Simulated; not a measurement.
## Geometry relaxation, with input and output: N2O (charge +1)

System: N2O, charge +1, multiplicity 2.
Method: wB97X-V/def2-SVP, UKS.

The geometry comes from this level: PBE0-D4/def2-TZVP. Figures and captions count atoms from 1; the log counts them from 0 in places.

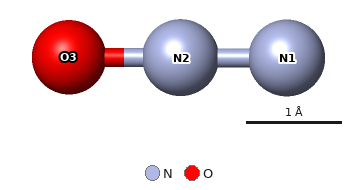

**Figure 1.** The input geometry (ball-and-stick view, seen at a tilt; atoms are numbered from 1 in the order of the input). Bond lengths as drawn: N–N 1.12 Å and N–O 1.17 Å.

**Input file**
```yaml
crystal:
  periodic: [false, false, false]
  atoms:
    - {symbol: N, position_ang: [-0.511700, 1.001300, -0.167900]}
    - {symbol: N, position_ang: [-0.008400, 0.016500, -0.002800]}
    - {symbol: O, position_ang: [0.520100, -1.017800, 0.170700]}
basis:
  gaussian: {orbitals: def2-SVP}
total_charge: 1
magnetization: {spin_polarized: true, initial_magnetization: 1}
hamiltonian: {xc: {name: wB97X-V}}
relax: {}
```

Machine: 1 thread of Arm Neoverse V2, 24 GiB of memory available, shared host.

Launched with:
```bash
dft run input.yaml --threads 1 --pin off --max-ram 3480MiB --events-out events.jsonl --progress --plain --runs-dir runs
```

**Log**
```
The last accepted step is kept in runs//last_step.txt (removed where the run ends without a failure and the disk answers)
Functional definition: wB97X-V
  name "wB97X-V"
  parameter omega = 0.3/bohr
  parameter cx = 0.167
  parameter cx1 = 0.603
  parameter cx2 = 1.194
  parameter css0 = 0.556
  parameter css1 = -0.257
  parameter cos0 = 1.219
  parameter cos1 = -1.850
  parameter b = 6.0
  parameter c = 0.01
  exchange = spin_sum(e_x_unif_sr(omega)*poly(b97_u_x, 1 - cx, cx1, cx2)) + cx*exact_x_sr(omega) + exact_x_lr(omega)
  correlation = spin_sum(e_c_pw_same_spin*poly(b97_u_same, css0, css1))
      + integral(e_c_pw_opposite_spin*poly(b97_u_opposite, cos0, cos1)) + vv10(b, c)
455 factors; integrals over basis functions are off by at most 3.4e-4 eV
90 factors; integrals over basis functions are off by at most 8.3e-6 eV
mean field evaluation 1: about -5004.9980 eV, gradient 1.9e1 eV
mean field evaluation 2: about -5004.4432 eV, gradient 2.4e1 eV
mean field evaluation 4: about -5006.4595 eV, gradient 2.4e0 eV
mean field evaluation 8: about -5006.5418 eV, gradient 8.0e-2 eV
mean field evaluation 16: about -5006.5420 eV, gradient 2.2e-4 eV
mean field evaluation 32: about -5006.5420 eV, gradient 2.4e-4 eV
mean field -5006.54198681 eV, -183.9870244592 hartree, gradient 2.1e-8 eV, S^2 0.773503; 1 other end points of the search recorded, 0 dependent functions left out
the calculation of the forces begins
reference -5006.54198631 eV, -183.9870244407 hartree; 11, 10 occupied and 31, 32 virtual orbitals, 455 factors
relax step   1: F+E_penalty+E_count = -5006.54198681 eV  Δ(F+E_penalty+E_count) = +0.000e0 eV  max|allowed force component| = 2.132e0 eV/Å  Δτ_max = 0.0000 Å  (199 SCF iters, accepted)
these checks for a lower state are left out or cut short: starts, cluster_reference, orbital_swaps, neighbouring_geometries, increment
455 factors; integrals over basis functions are off by at most 3.7e-4 eV
90 factors; integrals over basis functions are off by at most 8.3e-6 eV
mean field -5006.57017164 eV, -183.9880602328 hartree, gradient 1.9e-10 eV, S^2 0.776123; 0 other end points of the search recorded, 0 dependent functions left out
the calculation of the forces begins
reference -5006.57017114 eV, -183.9880602142 hartree; 11, 10 occupied and 31, 32 virtual orbitals, 455 factors
relax step   2: F+E_penalty+E_count = -5006.57017164 eV  Δ(F+E_penalty+E_count) = -2.818e-2 eV  max|allowed force component| = 1.415e-1 eV/Å  Δτ_max = 0.0160 Å  (180 SCF iters, accepted)
these checks for a lower state are left out or cut short: starts, cluster_reference, orbital_swaps, neighbouring_geometries, increment
455 factors; integrals over basis functions are off by at most 3.7e-4 eV
90 factors; integrals over basis functions are off by at most 8.3e-6 eV
mean field evaluation 64: about -5006.5703 eV, gradient 7.8e-6 eV
mean field -5006.57025600 eV, -183.9880633330 hartree, gradient 7.8e-6 eV, S^2 0.776047; 0 other end points of the search recorded, 0 dependent functions left out
the calculation of the forces begins
reference -5006.57025550 eV, -183.9880633144 hartree; 11, 10 occupied and 31, 32 virtual orbitals, 455 factors
relax step   3: F+E_penalty+E_count = -5006.57025600 eV  Δ(F+E_penalty+E_count) = -8.436e-5 eV  max|allowed force component| = 7.171e-2 eV/Å  Δτ_max = 0.0005 Å  (103 SCF iters, accepted)
these checks for a lower state are left out or cut short: starts, cluster_reference, orbital_swaps, neighbouring_geometries, increment
455 factors; integrals over basis functions are off by at most 3.7e-4 eV
90 factors; integrals over basis functions are off by at most 8.3e-6 eV
mean field -5006.57029088 eV, -183.9880646147 hartree, gradient 3.9e-6 eV, S^2 0.776007; 0 other end points of the search recorded, 0 dependent functions left out
the calculation of the forces begins
reference -5006.57029038 eV, -183.9880645961 hartree; 11, 10 occupied and 31, 32 virtual orbitals, 455 factors
relax step   4: F+E_penalty+E_count = -5006.57029088 eV  Δ(F+E_penalty+E_count) = -3.488e-5 eV  max|allowed force component| = 1.111e-2 eV/Å  Δτ_max = 0.0007 Å  (109 SCF iters, accepted)
these checks for a lower state are left out or cut short: starts, cluster_reference, orbital_swaps, neighbouring_geometries, increment
455 factors; integrals over basis functions are off by at most 3.7e-4 eV
90 factors; integrals over basis functions are off by at most 8.3e-6 eV
mean field -5006.57029249 eV, -183.9880646737 hartree, gradient 7.7e-6 eV, S^2 0.775994; 0 other end points of the search recorded, 0 dependent functions left out
the calculation of the forces begins
reference -5006.57029198 eV, -183.9880646551 hartree; 11, 10 occupied and 31, 32 virtual orbitals, 455 factors
relax step   5: F+E_penalty+E_count = -5006.57029249 eV  Δ(F+E_penalty+E_count) = -1.605e-6 eV  max|allowed force component| = 2.983e-4 eV/Å  Δτ_max = 0.0002 Å  (95 SCF iters, accepted)
455 factors; integrals over basis functions are off by at most 3.7e-4 eV
90 factors; integrals over basis functions are off by at most 8.3e-6 eV
mean field evaluation 96: about -5006.5678 eV, gradient 3.2e-1 eV
```

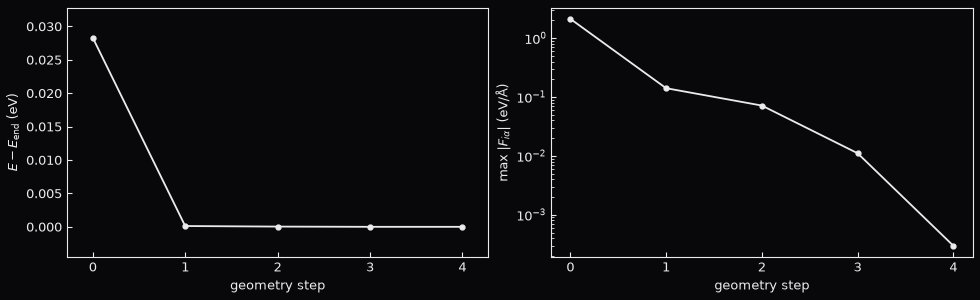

**Figure 2.** Progress of the relaxation, step by step (the first geometry is step 0 here and step 1 in the log).

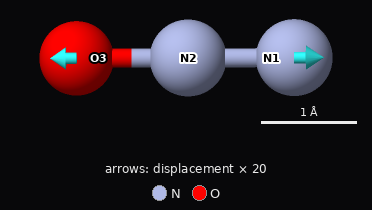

**Figure 3.** The starting structure with the displacements as teal arrows, magnified 20 times (ball-and-stick view, seen at a tilt). The two geometries are laid on each other by the best rigid fit. The atom that moves furthest after the best rigid fit is N1 (0.016 Å). Largest moves by element: N 0.016 Å, O 0.014 Å. Among the contacts that change: N1–N2 1.118 → 1.136 Å, N2–O3 1.174 → 1.187 Å. The energy falls by 0.028 eV in 4 geometry steps. The largest force component goes from 2.1 to 0.0003 eV/Å. (Atoms are counted from 1 in the order of the input.)

```
mean field -5006.57029249 eV, -183.9880646737 hartree, gradient 4.6e-11 eV, S^2 0.775994; 2 other end points of the search recorded, 0 dependent functions left out
the calculation of the forces begins
reference -5006.57029198 eV, -183.9880646551 hartree; 11, 10 occupied and 31, 32 virtual orbitals, 455 factors
Total energy: -5006.57029198 eV, -183.9880646551 hartree
Atom 0 at    -0.518806     1.015220    -0.170242 Å, force    -0.000073     0.000302    -0.000135 eV/Å
Atom 1 at    -0.007652     0.015005    -0.002533 Å, force    -0.000107    -0.000103     0.000183 eV/Å
Atom 2 at     0.526457    -1.030225     0.172776 Å, force     0.000180    -0.000199    -0.000048 eV/Å
Dipole moment:    -0.024846     0.048634    -0.008163 e Å
```

**Trajectory as extended XYZ (Å, eV, eV/Å), 5 frames, from step=1 to step=5**
```
3
Properties=species:S:1:pos:R:3:forces:R:3 step=1 energy=-5006.54199
N    -0.5117    1.0013   -0.1679   -1.0894   2.1320  -0.3576
N    -0.0084    0.0165   -0.0028    0.5321  -1.0417   0.1749
O     0.5201   -1.0178    0.1707    0.5573  -1.0903   0.1827
3
Properties=species:S:1:pos:R:3:forces:R:3 step=2 energy=-5006.57017
N    -0.5189    1.0154   -0.1703    0.0387  -0.0754   0.0125
N    -0.0072    0.0141   -0.0024   -0.0726   0.1415  -0.0234
O     0.5261   -1.0295    0.1727    0.0339  -0.0661   0.0109
3
Properties=species:S:1:pos:R:3:forces:R:3 step=3 energy=-5006.57026
N    -0.5188    1.0152   -0.1702    0.0142  -0.0274   0.0045
N    -0.0074    0.0145   -0.0025   -0.0369   0.0717  -0.0117
O     0.5262   -1.0297    0.1727    0.0228  -0.0443   0.0073
3
Properties=species:S:1:pos:R:3:forces:R:3 step=4 energy=-5006.57029
N    -0.5189    1.0153   -0.1703    0.0057  -0.0110   0.0018
N    -0.0077    0.0150   -0.0025   -0.0001  -0.0001   0.0002
O     0.5265   -1.0304    0.1728   -0.0056   0.0111  -0.0020
3
Properties=species:S:1:pos:R:3:forces:R:3 step=5 energy=-5006.57029
N    -0.5188    1.0152   -0.1702   -0.0001   0.0003  -0.0001
N    -0.0077    0.0150   -0.0025   -0.0001  -0.0001   0.0002
O     0.5265   -1.0302    0.1728    0.0002  -0.0002   0.0000
```

**Summary**

```tsv
quantity	value
outcome	converged
total energy	−183.988065 hartree
basis functions	42
largest force	0.000 eV/Å
⟨S²⟩	0.776
SCF solution under orbital rotations	stable
wall time	1.9 min
peak memory	0.15 GiB
```
